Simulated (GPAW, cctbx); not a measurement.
# Structure factors of SiO₂ by PBE, LDA, RPBE and r²SCAN

SiO₂ in the tetragonal space group P4₁2₁2; a = 5.056 Å and c = 7.058 Å. The same cell was run with PBE, LDA, RPBE and r²SCAN in GPAW, and the bars show how far three structure factors of the conventional cell lie from those by PBE. The cell and the atoms were relaxed with PBE first. Core electrons are frozen as in free atoms, for r²SCAN as in those by PBE.

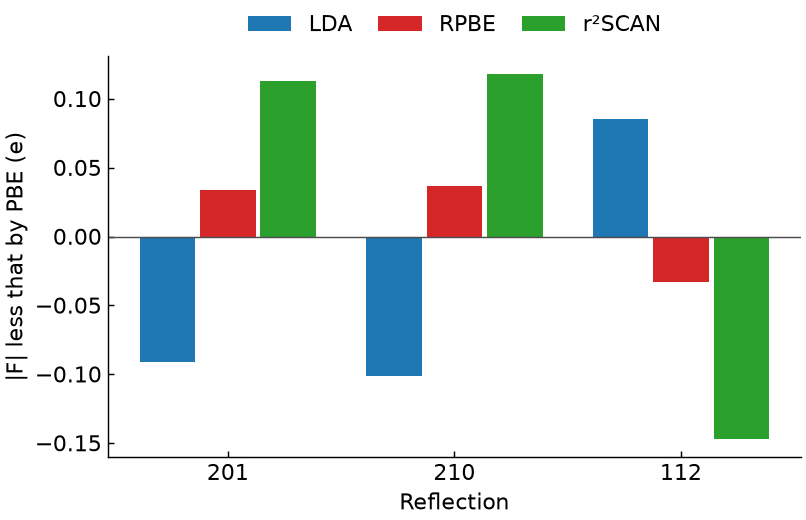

| functional | F(201) (e) | F(210) (e) | F(112) (e) |
| --- | --- | --- | --- |
| PBE | 4.510 | 2.819 | 16.194 |
| LDA | 4.419 | 2.718 | 16.279 |
| RPBE | 4.544 | 2.856 | 16.161 |
| r²SCAN | 4.623 | 2.937 | 16.047 |

The largest difference is −0.147 e, by r²SCAN on 112. For comparison, bonding itself changes |F| of 112 by −1.224 e with PBE, so the choice of functional is a small correction to it.

Values given without a source come from calculations.

Wall times of the underlying runs (SiO2), on shared hosts:

| program | run | level | atoms | k-mesh | cutoff | hardware | runs | wall time |
| --- | --- | --- | --- | --- | --- | --- | --- | --- |
| GPAW | SCF and density | PBE | 12 | 4×4×3 | 550 eV | 8 MPI ranks of Arm Neoverse N1 | 1 | 27 s |
| cctbx | structure factors | – | – | – | – | 1 thread of Arm Neoverse N1 | 4 | 0.42 to 0.45 s each |
| GPAW | SCF and density | LDA | 12 | 4×4×3 | 550 eV | 8 MPI ranks of Arm Neoverse N1 | 1 | 27 s |
| GPAW | SCF and density | RPBE | 12 | 4×4×3 | 550 eV | 8 MPI ranks of Arm Neoverse N1 | 1 | 29 s |
| GPAW | SCF and density | r2SCAN | 12 | 4×4×3 | 550 eV | 8 MPI ranks of Arm Neoverse N1 | 1 | 2.8 min |

Each time is that of one step. Some steps read the files of earlier runs, which need not all be listed here.
